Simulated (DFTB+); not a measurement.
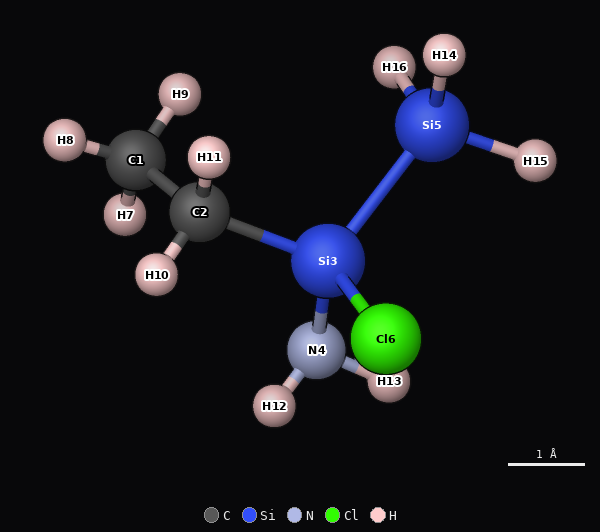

The structure (ball-and-stick view, seen on its broad side; atoms are numbered from 1 in the order of the input).

C$_{2}$H$_{10}$ClNSi$_{2}$: energy and gradient calculation

System: C$_{2}$H$_{10}$ClNSi$_{2}$, SMILES CC[Si](N)([SiH3])Cl.
Method: GFN2-xTB, R-SCC, dispersion built in (DFTB+ 25.1).

The geometry: force field.

## Input (dftb_in.hsd)
```
Geometry = GenFormat {
  <<< "geo.gen"
}
Hamiltonian = xTB {
  Method = "GFN2-xTB"
  Filling = Fermi {
    Temperature [K] = 300
  }
}
Analysis = {
  PrintForces = Yes
}
Options = {
  WriteResultsTag = Yes
}
InputVersion = 25.1
```

## File geo.gen
```
16 C
C Si N Cl H
   1  1      0.287600     -1.880800     -0.938700
   2  1      1.106500     -0.705400     -0.422600
   3  2      0.191000      0.873100      0.058300
   4  3     -0.557000      1.523000     -1.269500
   5  2     -1.106200      0.455700      1.928900
   6  4      1.643400      2.297000      0.530800
   7  5     -0.289200     -1.529900     -1.840600
   8  5      0.902200     -2.677000     -1.226900
   9  5     -0.480500     -2.156000     -0.158900
  10  5      1.851800     -0.452300     -1.169100
  11  5      1.668900     -1.072400      0.460600
  12  5      0.049700      1.709900     -2.000300
  13  5     -1.058900      2.450700     -1.028900
  14  5     -0.297600     -0.004100      3.098400
  15  5     -1.815800      1.692700      2.361500
  16  5     -2.118700     -0.546700      1.661400
```

Hardware: 1 thread of Intel Xeon (Granite Rapids), 144 GiB of memory available, shared host.

Run as:
```bash
dftb+ > run.log
```

## What the program printed
```
|  DFTB+ development version (commit: a23bfb2)

Reading input file 'dftb_in.hsd'
Parser version: 14

--------------------------------------------------------------------------------

Processed input in HSD format written to 'dftb_pin.hsd'

Starting initialization...
--------------------------------------------------------------------------------
OpenMP threads:              1
Chosen random seed:          957325749
Current stacksize:           unlimited
Mode:                        Static calculation
Self consistent charges:     Yes
SCC-tolerance:                 0.100000E-04
Max. scc iterations:                    100
Shell resolved Hubbard:      Yes
Spin polarisation:           No
Nr. of up electrons:            19.000000
Nr. of down electrons:          19.000000
Periodic boundaries:         No
Electronic solver:           Relatively robust
Mixer:                       Broyden mixer
Mixing parameter:                  0.200000
Nr. of chrg. vec. in memory:            100
Max. SCC-cycles:                        100
tblite library version:      0.3.0
-> parametrization:          GFN2-xTB
-> repulsion:                Yes
-> dispersion:               Yes
-> halogen bonding:          No
-> electrostatics:           Yes
   -> isotropic:             Yes
   -> anisotropic:           Yes
   -> third-order:           Yes
Electronic temperature:              0.950045E-03 H      0.258520E-01 eV
Initial charges:             Set automatically (system chrg:   0.000E+00)
Included shells:             C:  s, p
                            Si:  s, p, d
                             N:  s, p
                            Cl:  s, p, d
                             H:  s
Extra options:
                             Mulliken analysis
                             Force calculation
Force type                   original

--------------------------------------------------------------------------------

***  Geometry step: 0

 iSCC Total electronic   Diff electronic      SCC error
    1   -0.20283049E+02    0.00000000E+00    0.12002160E+01
    2   -0.20496525E+02   -0.20283049E+02    0.70439631E+00
    3   -0.20537686E+02   -0.21347627E+00    0.32645479E+00
    4   -0.20533191E+02   -0.41161277E-01    0.21874036E+00
    5   -0.20525059E+02    0.44956773E-02    0.20603353E+00
    6   -0.20530868E+02    0.81318950E-02    0.13322237E+00
    7   -0.20533083E+02   -0.58095962E-02    0.22289638E-01
    8   -0.20533354E+02   -0.22147809E-02    0.19405545E-01
    9   -0.20533269E+02   -0.27140970E-03    0.91756763E-02
   10   -0.20533624E+02    0.85595113E-04    0.50156975E-02
   11   -0.20533705E+02   -0.35500250E-03    0.27213106E-02
   12   -0.20533709E+02   -0.81060890E-04    0.21801776E-02
   13   -0.20533704E+02   -0.37086880E-05    0.11938080E-02
   14   -0.20533705E+02    0.42037237E-05    0.91505032E-03
   15   -0.20533702E+02   -0.29133789E-06    0.50599338E-03
   16   -0.20533702E+02    0.28126253E-05    0.20308906E-03
   17   -0.20533707E+02    0.15658516E-06    0.13381752E-03
   18   -0.20533708E+02   -0.49341073E-05    0.11449124E-03
   19   -0.20533707E+02   -0.11185903E-05    0.50225141E-04
   20   -0.20533707E+02    0.11352131E-05    0.25593692E-04
   21   -0.20533707E+02   -0.21618423E-06    0.79361535E-05

Total Energy:                      -20.3384905150 H         -553.4385 eV
Extrapolated to 0K:                -20.3384905150 H         -553.4385 eV
Total Mermin free energy:          -20.3384905150 H         -553.4385 eV
Force related energy:              -20.3384905150 H         -553.4385 eV

--------------------------------------------------------------------------------
--------------------------------------------------------------------------------
SCC                                    +       0.02 ( 78.2%)       0.02 ( 77.3%)
--------------------------------------------------------------------------------
Missing                                +       0.00 ( 21.8%)       0.00 ( 22.7%)
Total                                  =       0.02 (100.0%)       0.02 (100.0%)
--------------------------------------------------------------------------------
```

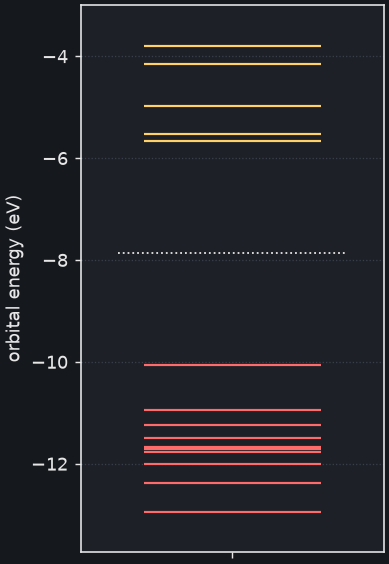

Orbital energies near the frontier; the dotted line parts filled from empty levels, and levels within 0.02 eV of each other stand side by side. Highest filled −10.05 eV, lowest empty −5.66 eV, 4.39 eV apart.

## Results in brief

| quantity | value |
| --- | --- |
| outcome | converged |
| total energy | −20.338491 hartree |
| basis functions | 49 |
| largest force | 4.286 eV/Å |
| HOMO | −10.05 eV |
| LUMO | −5.66 eV |
| dipole moment | 1.94 D |
| peak memory | 0.071 GiB |

## Notes

Settings chosen away from the usual ones: electronic_temperature.

The DFTB+ run behind this (16 atoms in its input) took 0.06 s of wall time on one thread of Intel Xeon 6975P-C (Granite Rapids). The machine was shared with other jobs, which can slow a run.
